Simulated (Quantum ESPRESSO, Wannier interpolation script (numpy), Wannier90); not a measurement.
# 2H VS2 monolayer: anomalous Hall and Nernst conductivities from Wannier functions, part 3 of 3

Aim: the intrinsic anomalous Hall and Nernst conductivities of 2H VS2 monolayer, and how far they are converged.

Quantum ESPRESSO and Wannier90; PBE with U = 1.6 eV on V, plane waves, spinors with spin–orbit coupling; Wannier interpolation.

So far. Step 3 (Relaxation): Over 2 geometries the lattice constant goes from 3.200 to 3.200 Å and the thickness between the outer atoms from 2.99 to 2.99 Å; the total force ends at 0.0011 eV/Å. Step 4 (Self-consistent run): The run ends ferromagnetic, in the typed pattern.

## (10) Hall conductivity by postw90

Level of this step: PBE+U plane-wave DFT on spinors with spin-orbit coupling, PseudoDojo norm-conserving fully relativistic potentials; Wannier interpolation, rigid bands, intrinsic parts; majority spin along the axis (Wannier90).

postw90 sums the same curvature point by point at zero temperature, here on a coarse mesh as a check of size and sign.

The input, w.win:

```
(the same file with)
berry = true
berry_task = ahc
berry_kmesh = 55 55 1
berry_curv_adpt_kmesh = 3
berry_curv_adpt_kmesh_thresh = 100
fermi_energy_min = -1.5781
fermi_energy_max = 0.4219
fermi_energy_step = 0.1
```

Launch:

```sh
> OMP_NUM_THREADS=1 mpirun -n 4 postw90.x w > ahc.out
```

The log of the run:

```text
[excerpt: banners, tables of k-points and intermediate centres left out]
                                    SYSTEM
                                    ------
                              Lattice Vectors (Ang)
                    a_1     3.199558   0.000000   0.000000
                    a_2    -1.599779   2.770898   0.000000
                    a_3     0.000000   0.000000  16.340000
                   Unit Cell Volume:     144.86472  (Ang^3)
                        Reciprocal-Space Vectors (Ang^-1)
                    b_1     1.963767   1.133781  -0.000000
                    b_2     0.000000   2.267563   0.000000
                    b_3     0.000000  -0.000000   0.384528
 *----------------------------------------------------------------------------*
 |   Site       Fractional Coordinate          Cartesian Coordinate (Ang)     |
 +----------------------------------------------------------------------------+
 | v    1   0.00000   0.00000   0.50000   |    0.00000   0.00000   8.17000    |
 | s    1   0.33333   0.66667   0.59136   |   -0.00000   1.84727   9.66284    |
 | s    2   0.33333   0.66667   0.40864   |   -0.00000   1.84727   6.67716    |
 *----------------------------------------------------------------------------*
 *-------------------------------- POSTW90 -----------------------------------*
 |  Number of Wannier Functions               :                28             |
 |  Number of electrons per state             :                 1             |
 |  Scissor shift applied to conduction bands :             0.000             |
 |  Number of valence bands                   :       not defined             |
 |  Fermi energy     :      21 steps from   -1.578 to    0.422 eV             |
 |  Output verbosity (1=low, 5=high)          :                 1             |
[... cut ...]
 ==========    -1.6852     0.3471    -1.2397
 Fermi energy (ev):   -0.5781
  Points triggering refinement:    0( 0.00%)
 AHC (S/cm)       x          y          z
 ==========     0.0095    -0.0091     3.7043
 Fermi energy (ev):   -0.4781
  Points triggering refinement:    0( 0.00%)
 AHC (S/cm)       x          y          z
 ==========    -0.0000    -0.0004     0.0024
 Fermi energy (ev):   -0.3781
  Points triggering refinement:    0( 0.00%)
 AHC (S/cm)       x          y          z
 ==========    -0.0000    -0.0004     0.0024
 Fermi energy (ev):   -0.2781
  Points triggering refinement:    0( 0.00%)
 AHC (S/cm)       x          y          z
 ==========     1.3777    -1.4129    -1.0051
 Fermi energy (ev):   -0.1781
  Points triggering refinement:    0( 0.00%)
 AHC (S/cm)       x          y          z
 ==========     1.7206    -3.4616    -3.1113
 Fermi energy (ev):   -0.0781
  Points triggering refinement:    0( 0.00%)
 AHC (S/cm)       x          y          z
 ==========     2.6205    -2.8114     2.7654
 Fermi energy (ev):    0.0219
  Points triggering refinement:    0( 0.00%)
 AHC (S/cm)       x          y          z
 ==========    -1.9436     2.2704     3.9878
 Fermi energy (ev):    0.1219
  Points triggering refinement:    0( 0.00%)
 AHC (S/cm)       x          y          z
 ==========    -6.0565    -0.3787    -5.2590
 Fermi energy (ev):    0.2219
  Points triggering refinement:    0( 0.00%)
 AHC (S/cm)       x          y          z
 ==========    -2.2656     0.6544    34.6361
 Fermi energy (ev):    0.3219
  Points triggering refinement:    0( 0.00%)
 AHC (S/cm)       x          y          z
 ==========     0.1077     1.0692    43.4814
 Fermi energy (ev):    0.4219
  Points triggering refinement:    4( 0.13%)
 AHC (S/cm)       x          y          z
 ==========    -4.0842     0.9325    85.9611
 *===========================================================================*
 *===========================================================================*
 All done: postw90 exiting
```

T = 0 K, mesh [55, 55, 1]. Table of anomalous Hall conductivity, xy by shift of the Fermi energy, zero at the Fermi energy typed for the model:

```csv
shift of the Fermi energy (eV),"anomalous Hall conductivity, xy (e²/h)"
-1.000,0.32
-0.900,0.976
-0.800,0.043
-0.700,0.009
-0.600,0
-0.500,-0.004
-0.400,0.005
-0.300,-0.013
-0.200,0.011
-0.100,-0.005
0.000,0.016
0.100,0
0.200,0
0.300,-0.004
0.400,-0.013
0.500,0.012
0.600,0.017
0.700,-0.022
0.800,0.146
0.900,0.183
1.000,0.363
```

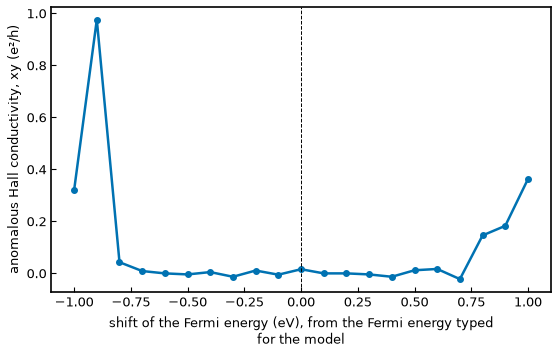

Anomalous Hall conductivity, xy against shift of the Fermi energy.

The scan is centred on the Fermi energy typed for the model. At zero temperature and on this coarse mesh it is a rough check.

## (11) Interpolation on dense meshes

The Berry curvature peaks sharply where spin–orbit coupling splits states near the Fermi energy, so the sum is repeated on finer meshes, and a temperature smooths the occupation step.

A script takes Wannier90's subspace and gauge as they are, with no iterations of its own, and reads the exact spin matrices. Pairs of states closer than 0.02 eV are damped in the spin and orbital sums (the key broadening serves the optics alone). Meshes are rounded to multiples of the Wannier mesh, and the results are averaged over the point group, which imposes its zeros and equalities. The cell holds 16.3 Å along the normal, vacuum included. Logs give S/cm of that cell; tables and results give the sheet's conductance, and components with a current or field along the normal have no meaning. The axis is that of the majority spin, which the programs print as a positive magnetization.

The input, berry.in:

```
seed = w
model = wannier90
reduce_mesh = true
fermi_energy = -0.57807
temperature = 100
threads = 4
moments = -0.000 0.000 1.029  0.000 -0.000 -0.110  -0.000 0.000 -0.110
meshes = 60 60 1  125 125 1  190 190 1
outer_window = -14.95 22.02
frozen_window = -14.95 2.77
broadening = 0.1
plane = -0.5 -0.5 -0.0  1 0 0  0 1 0
plane_points = 61
filled_bands = 17
```

Launch:

```sh
> python berry.py berry.in
```

The log of the run:

```text
Wannier interpolation of Berry-phase quantities

 bands 94, functions 28, k-points 25 (5 5 1), neighbours 8
 states in the outer window: 76 to 93; frozen: 25 to 26
 subspace: Omega_I = 24.3065 A^2 [...]; least singular value of the projections 3.59e-02; [...]; share on the trial orbitals 0.9261
 total spread 41.9624 A^2
   n      centre (A)                     spread (A^2)
   1    0.0492   -0.0290    8.1700     7.8284
   2    0.0258   -0.0169    8.1700     7.9155
   3    0.0014   -0.0022    8.1700     0.8276
   4    0.0009   -0.0062    8.1700     1.0361
   5   -0.0003   -0.0064    8.1700     0.8747
   6   -0.0004   -0.0033    8.1700     0.9421
[...]
sums are averaged over 12 operations of the point group (6 with time reversal)
 model ready after 1 s

 anomalous Hall conductivity at the Fermi level (S/cm)
   mesh            T = 0: yz          zx          xy    |  T: yz          zx          xy       seconds   points summed
   60   60    1          0.0         0.0        -1.5  |         0.0         0.0         1.9       1.4      3600
  125  125    1          0.0         0.0         7.4  |         0.0         0.0         9.5       1.2      2925
  190  190    1          0.0         0.0         9.8  |         0.0         0.0         9.8       2.5      6500
 mesh 60 60 1: spin Hall z:xy x:yz y:zx       0.2      -0.2       0.5; orbital     -65.6      -2.8      84.8; Nernst   0.000   0.000   0.007
 mesh 125 125 1: spin Hall z:xy x:yz y:zx      -1.7      -0.2       0.5; orbital     -63.7      -2.8      83.2; Nernst   0.000   0.000  -0.043
 mesh 190 190 1: spin Hall z:xy x:yz y:zx      -1.8      -0.2       0.5; orbital     -65.6      -2.8      83.4; Nernst   0.000   0.000  -0.050
 largest part removed by the averaging on the shifted mesh 60 60 1 (noise of model and mesh): ahc 0, shc 0, ohc 15

 at the Fermi level, T = 100 K: states below 16.990, density of states 0.083 /eV a cell
 anomalous Nernst conductivity yz zx xy (A/(m K)):     0.000     0.000    -0.050
 plasma energies xx yy zz (eV):    0.650    0.650    0.000
 spin moment of the model (muB):    0.000    0.000    0.990
 orbital moment about the atoms (muB):   0.0000   0.0000  -0.0196
 spin Hall conductivity ((hbar/e) S/cm); rows current, columns field
   x         0.0        0.0        0.0
             0.0        0.0       -0.2
             0.0       -0.5        0.0
   y         0.0        0.0        0.2
             0.0        0.0        0.0
             0.5        0.0        0.0
   z         0.0       -1.8        0.0
             1.8        0.0        0.0
             0.0        0.0        0.0
 orbital (atom-centred) Hall conductivity ((hbar/e) S/cm); rows current, columns field
   x         0.0        0.0        0.0
             0.0        0.0       -2.8
             0.0      -83.4        0.0
   y         0.0        0.0        2.8
             0.0        0.0        0.0
            83.4        0.0        0.0
   z         0.0      -65.6        0.0
            65.6        0.0        0.0
             0.0        0.0        0.0
[...]
curvature map on 61 x 61 points: largest |Omega| x y z (A^2)        0.0        0.0       58.7

 hybrid Wannier centres of the lowest 17 bands of the model
   normal  place   least direct gap (eV)   Chern number
   b3      0.0          0.666                  0

 done after 8 s
```

The job ended after 8.6 s (4 threads; peak memory 0.19 GiB).

The model misses the run's bands near the Fermi energy by more than 50 meV r.m.s. or 400 meV, so its sums are not taken as properties.

This step gave:

```
least singular value of the projections            : 0.03586
miss along the path near the Fermi energy, r.m.s.  : 0.0868 eV
miss along the path near the Fermi energy, largest : 0.488 eV
```

## (12) Outcome

```yaml
hall_conductivities: none obtained
```

**Reading.** No Hall value is taken from this chain: the model missed its limits, as told above.

[Logs and program files are shortened in this print: banners, set-up blocks, solver, clock and traceback lines can be left out without a mark of their own.]

[Logs are printed without paths, hosts, clocks, repeated set-up lines and the standing remarks that a program may print on its own settings, such as how far it seeks lower states.]

[Hosts, paths, dates, database ids (printed as entryN), source tags and the programs' standing remarks are cut or masked in the printed files.]

[Where a cell is said to come from a database of computed structures, the database is the Materials Project.]

[Lattice constants of own cells that a recipe calls measured were typed without a cited source.]

[This study's Quantum ESPRESSO runs used version 7.5.]
